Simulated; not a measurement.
This input was run:

```
crystal:
  lattice:
    - [3.9135020408, 0.0, 0.0]
    - [-1.9567510204, 3.3891921851, 0.0]
    - [0.0, 0.0, 5.7364665192]
  atoms:
    - { symbol: Pd, position: [0.0, 0.0, 0.5] }
    - { symbol: Pt, position: [0.0, 0.0, 0.0] }
    - { symbol: Se, position: [0.3333333333, 0.6666666667, 0.7672855022] }
    - { symbol: Se, position: [0.6666666667, 0.3333333333, 0.2327144978] }
basis:
  ecutwfc: 420
kpoints:
  mp_grid: { grid: [12, 12, 8] }
  band_path:
    path:
      - [[0.0, 0.0, 0.0], [0.5, 0.0, 0.0], [0.33333333, 0.33333333, 0.0], [0.0, 0.0, 0.0], [0.0, 0.0, 0.5], [0.5, 0.0, 0.5], [0.33333333, 0.33333333, 0.5], [0.0, 0.0, 0.5]]
      - [[0.5, 0.0, 0.5], [0.5, 0.0, 0.0]]
      - [[0.33333333, 0.33333333, 0.5], [0.33333333, 0.33333333, 0.0]]
    npoints: 14
hamiltonian:
  xc: pbe
scf:
  occupations: { method: gaussian, width: 0.1 }
  n_extra_bands: 10
output:
  forces: true
  stress: true
  eigenvalues: true
  populations: true
  dos: { projected: true, de: 0.02, nscf_kmesh: { grid: [15, 15, 10] } }
  bader: true
  write_density: true
  write_potential: true
  elf: true
  volumetric_format: npy
```

Launched with:
```bash
dft run input.yaml --threads 1 --pin off --max-ram 2560MiB --backend cpu --events-out ev --progress --plain --runs-dir out
```

What will the band structure look like? The path is Γ–M–K–Γ–A–L–H–A|L–M|H–K.

A metal: 4 bands cross the Fermi level along this path. Bands cross the Fermi level on every line of the path. At K the nearest levels lie 0.17 eV below and 3.10 eV above the Fermi level.

The structure is an invented one, so it need not be a known or stable phase. Spin-orbit coupling is left out, which matters for Pt.

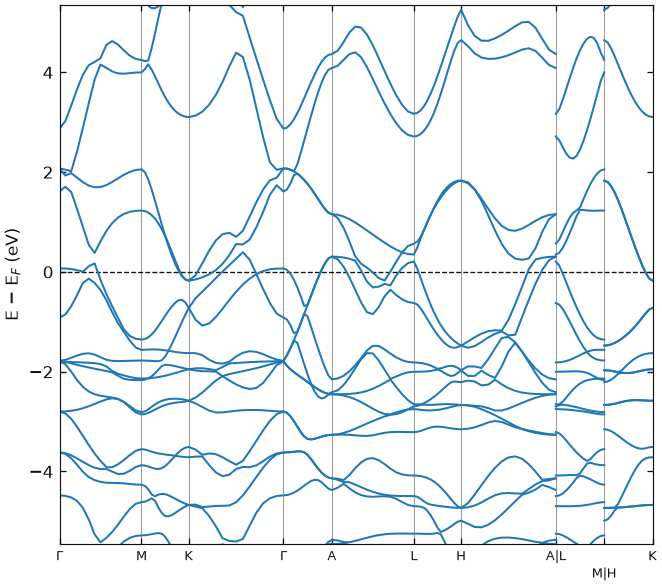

Band structure. Energies are counted from the Fermi level.

Run time: a run of the PBE single point behind this (4 atoms in its input) took 90 s of wall time on one thread of Arm Neoverse V2, with a peak memory of 0.73 GiB. The host was shared, so the time is rough. The program was a development build.
